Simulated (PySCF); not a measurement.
# C$_{6}$H$_{11}$FO$_{2}$Si (SMILES CC/C([SiH3])=C(/OC)C(=O)F): what the fields show

```yaml
atoms:
  - { symbol: C, position_ang: [-2.7263, -0.5653, -0.1153] }
  - { symbol: C, position_ang: [-1.6164, 0.0477, -0.9723] }
  - { symbol: C, position_ang: [-0.4072, 0.2782, -0.1382] }
  - { symbol: Si, position_ang: [-0.3637, 1.5851, 1.2397] }
  - { symbol: C, position_ang: [0.7247, -0.4499, -0.1721] }
  - { symbol: O, position_ang: [1.6434, -0.1460, 0.8167] }
  - { symbol: C, position_ang: [2.9505, 0.1973, 0.3937] }
  - { symbol: C, position_ang: [0.9765, -1.5756, -1.0639] }
  - { symbol: O, position_ang: [0.4208, -1.9006, -2.0626] }
  - { symbol: F, position_ang: [2.0107, -2.3623, -0.6174] }
  - { symbol: H, position_ang: [-2.4158, -1.5380, 0.2590] }
  - { symbol: H, position_ang: [-3.6274, -0.6941, -0.7095] }
  - { symbol: H, position_ang: [-2.9529, 0.0763, 0.7335] }
  - { symbol: H, position_ang: [-1.9589, 1.0130, -1.3541] }
  - { symbol: H, position_ang: [-1.4015, -0.6058, -1.8170] }
  - { symbol: H, position_ang: [-0.2957, 0.9350, 2.5426] }
  - { symbol: H, position_ang: [0.7624, 2.4831, 0.9942] }
  - { symbol: H, position_ang: [-1.6094, 2.3520, 1.1218] }
  - { symbol: H, position_ang: [3.4665, 0.5395, 1.2886] }
  - { symbol: H, position_ang: [2.9247, 1.0053, -0.3443] }
  - { symbol: H, position_ang: [3.4861, -0.6580, -0.0235] }
```

Geometry: GFN2-xTB.

Method: PBE0/pcSseg-1, SCF density, gas phase, non-relativistic (PySCF 2.14.0).

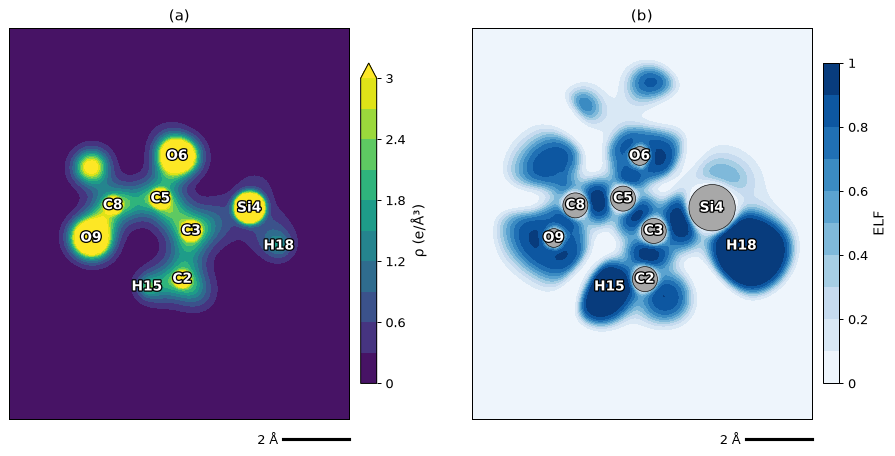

Figure 1. (a) total electron density; (b) electron localisation function on the plane of atoms C3, C5 and O6. Grey discs cover the atomic cores in the ELF map.

Interpret the plot.

Answer. The section cuts through C, Si, O and H sites. C–O (1.19 Å): ρ at the midpoint is about 3.5 e/Å³; the ELF peaks at about 0.85 between the atoms: a short, multiple covalent bond. C–C (1.35 Å): the density is about 2.3 e/Å³ at the midpoint; the ELF peaks at about 0.90 between the atoms (a covalent bond). C–Si (1.90 Å): the density is about 0.91 e/Å³ at the midpoint; the ELF peaks at about 0.95 between the atoms (a covalent bond). C–H (1.09 Å): ρ at the midpoint is about 2 e/Å³; the ELF climbs to about 1 towards the hydrogen, as it does in any bond to H: a covalent bond by its length. C–C (1.46 Å): the density is about 1.9 e/Å³ at the midpoint; the ELF peaks at about 0.95 between the atoms; localised, covalent bonding. The ELF also peaks beside O9 and F10, away from the bonds: lone-pair regions.

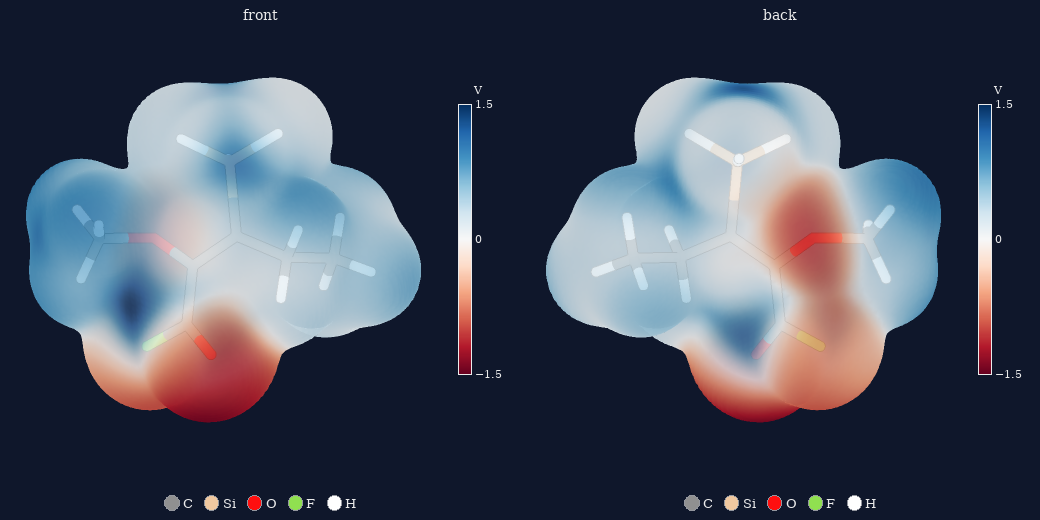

Figure 2. The electrostatic potential painted on the density surface at 0.002 e/bohr³, seen from the front and from behind; red is negative and blue positive.

Describe the electrostatic potential map.

Answer. The most negative region (about −1.4 V, or −32 kcal/mol for a unit charge) lies over O9, the most positive (about +1.3 V, or +30 kcal/mol for a unit charge) over Si4, C7 and C8. O9 is a likely acceptor of a hydrogen bond.

What dipole moment does the calculation give?

Answer. Its dipole moment is 2.36 D.

The PBE0/pcSseg-1 NMR shielding run behind this (21 atoms in its input) took 3.1 min of wall time on one thread (processor not recorded).
